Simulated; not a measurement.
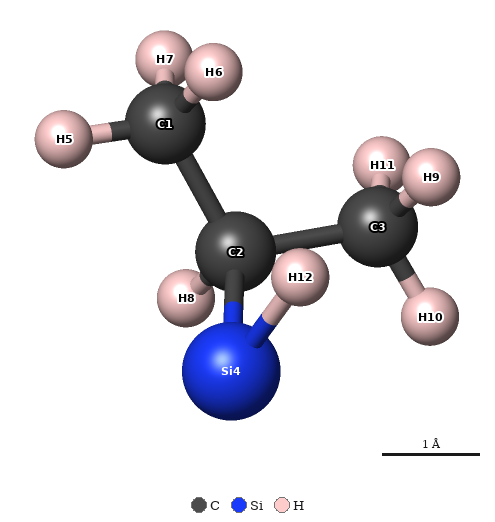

Figure 1. The structure (ball-and-stick view, seen at an oblique angle; atoms are numbered from 1 in the order of the input). Bond lengths as drawn: C–C 1.54 Å, C–H 1.10 Å, C–Si 1.93 Å and H–Si 1.54 Å.

Run report: C3H8Si, frequency calculation

System: C3H8Si, SMILES CC(C)[SiH].
Method: B3LYP/6-31G*, RKS.

The geometry was optimised with B3LYP/6-31G*. Figures and captions count atoms from 1; the log counts them from 0 in places.

### Output
```
Functional definition: B3LYP
  name "B3LYP"
  parameter a0 = 0.2
  parameter ax = 0.72
  parameter ac = 0.81
  exchange = (1 - a0 - ax)*slater_x + ax*b88_x + a0*exact_x
  correlation = (1 - ac)*vwn_rpa_c + ac*lyp_c
942 factors; integrals over basis functions are off by at most 4.7e-4 eV
mean field evaluation 1: about -11110.2140 eV, gradient 5.4e1 eV
mean field evaluation 2: about -11098.1071 eV, gradient 8.5e1 eV
mean field evaluation 4: about -11117.5325 eV, gradient 4.3e0 eV
mean field evaluation 8: about -11117.5815 eV, gradient 2.2e-2 eV
mean field evaluation 16: about -11117.5815 eV, gradient 4.2e-5 eV
mean field -11117.58148466 eV, -408.5635837938 hartree, gradient 4.2e-5 eV, S^2 0.000000; 0 other end points of the search recorded, 0 dependent functions left out
the calculation of the forces begins
reference -11117.58170057 eV, -408.5635917283 hartree; 20, 20 occupied and 60, 60 virtual orbitals, 942 factors
these checks for a lower state are left out or cut short: stability, starts, cluster_reference, orbital_swaps, neighbouring_geometries, increment
942 factors; integrals over basis functions are off by at most 4.7e-4 eV
mean field -11117.58131631 eV, -408.5635776071 hartree, gradient 2.7e-6 eV, S^2 0.000000; 0 other end points of the search recorded, 0 dependent functions left out
[... from here on the field's lines of each further geometry are left out, up to the last ...]
the calculation of the forces begins
reference -11117.58168393 eV, -408.5635911168 hartree; 20, 20 occupied and 60, 60 virtual orbitals, 942 factors
these checks for a lower state are left out or cut short: stability, starts, cluster_reference, orbital_swaps, neighbouring_geometries, increment
942 factors; integrals over basis functions are off by at most 4.7e-4 eV
mean field evaluation 448: about -11117.5815 eV, gradient 8.1e-7 eV
mean field -11117.58147223 eV, -408.5635833369 hartree, gradient 8.1e-7 eV, S^2 0.000000; 0 other end points of the search recorded, 0 dependent functions left out
the calculation of the forces begins
reference -11117.58168813 eV, -408.5635912714 hartree; 20, 20 occupied and 60, 60 virtual orbitals, 942 factors
Total energy: -11117.58170057 eV, -408.5635917283 hartree
Atom 0 at    -0.187974     0.823002    -1.034300 Å, force    -0.000064     0.000614     0.000012 eV/Å
Atom 1 at     0.012813    -0.518210    -0.303095 Å, force    -0.000889    -0.001349    -0.000025 eV/Å
Atom 2 at     0.878393    -0.337806     0.961996 Å, force     0.000441     0.000876     0.000412 eV/Å
Atom 3 at    -1.669182    -1.339348     0.175066 Å, force     0.000084     0.001516     0.000753 eV/Å
Atom 4 at    -0.796304     0.718394    -1.942395 Å, force    -0.000127    -0.000249     0.000055 eV/Å
Atom 5 at    -0.680574     1.556869    -0.385216 Å, force     0.000379     0.000280     0.000308 eV/Å
Atom 6 at     0.777769     1.247337    -1.343933 Å, force    -0.000000    -0.000064     0.000224 eV/Å
Atom 7 at     0.540453    -1.204718    -0.980639 Å, force     0.000234    -0.000396    -0.000334 eV/Å
Atom 8 at     0.417024     0.370918     1.660265 Å, force    -0.000092     0.000285    -0.000314 eV/Å
Atom 9 at     1.041786    -1.281228     1.500284 Å, force    -0.000307    -0.000227    -0.000341 eV/Å
Atom 10 at     1.871120     0.054195     0.699404 Å, force     0.000172     0.000060     0.000093 eV/Å
Atom 11 at    -2.128425    -0.144603     1.026664 Å, force     0.000168    -0.001346    -0.000843 eV/Å
Dipole moment:     0.215894     0.156155    -0.035196 e Å
Vibrations: 21.35 192.62 233.21 274.20 282.15 377.94 586.15 794.70 869.66 941.05 984.91 1050.24 1059.73 1189.92 1278.32 1353.36 1422.59 1443.34 1516.11 1523.50 1532.61 1537.31 2002.21 3019.93 3020.88 3025.63 3074.80 3076.44 3100.19 3104.49 cm⁻¹, zero-point energy 2.720806 eV
```

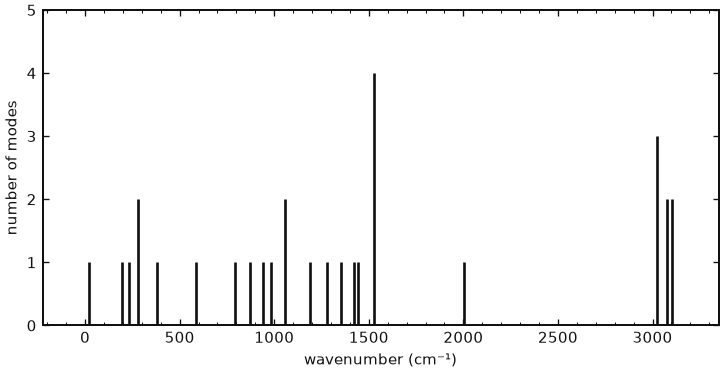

Figure 2. Harmonic vibrational wavenumbers from the force constants; neighbouring modes closer than 14 cm⁻¹ are counted in one stick. 30 modes from 21 to 3104 cm⁻¹, none imaginary.

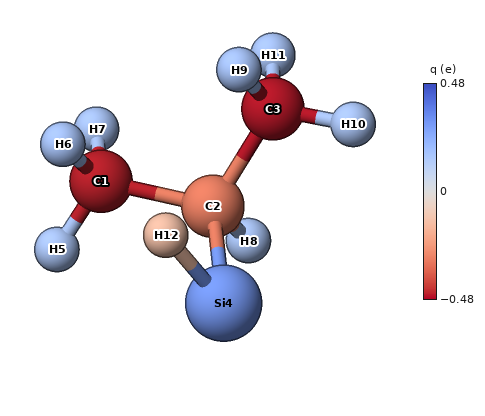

Figure 3. Mulliken charges, as the colour of each atom (ball-and-stick view, seen at a tilt; atoms are numbered from 1 in the order of the input; Mulliken charges depend strongly on the basis). By element: C −0.46 to −0.29, Si +0.29 and H −0.13 to +0.16 e.

This output came from the following input.

### Input file
```yaml
basis:
  gaussian:
    orbitals: "6-31G*"
crystal:
  periodic: [false, false, false]
  atoms:
    - {symbol: C, position_ang: [-0.187974, 0.823002, -1.034300]}
    - {symbol: C, position_ang: [0.012813, -0.518210, -0.303095]}
    - {symbol: C, position_ang: [0.878393, -0.337806, 0.961996]}
    - {symbol: Si, position_ang: [-1.669182, -1.339348, 0.175066]}
    - {symbol: H, position_ang: [-0.796304, 0.718394, -1.942395]}
    - {symbol: H, position_ang: [-0.680574, 1.556869, -0.385216]}
    - {symbol: H, position_ang: [0.777769, 1.247337, -1.343933]}
    - {symbol: H, position_ang: [0.540453, -1.204718, -0.980639]}
    - {symbol: H, position_ang: [0.417024, 0.370918, 1.660265]}
    - {symbol: H, position_ang: [1.041786, -1.281228, 1.500284]}
    - {symbol: H, position_ang: [1.871120, 0.054195, 0.699404]}
    - {symbol: H, position_ang: [-2.128425, -0.144603, 1.026664]}
hamiltonian:
  xc: {name: B3LYP}
phonons:
  temperatures: {t_min: 298.15, t_max: 298.15, t_step: 1}
```

Launched with:
```bash
dft run molecule.yaml --threads 1 --pin off --max-ram 3480MiB --events-out events.jsonl --progress --plain --runs-dir runs
```

### Results in brief

- outcome: converged
- total energy: −408.563592 hartree
- basis functions: 80
- largest force: 0.002 eV/Å
- zero-point energy: 0.099988 hartree
- dipole moment: 1.29 D
- wavenumbers, lowest and highest: 21 and 3104 cm⁻¹
- hardware: 1 thread of Arm Neoverse V2, 24 GiB of memory available, shared host
- wall time: 2.6 min
- peak memory: 0.16 GiB
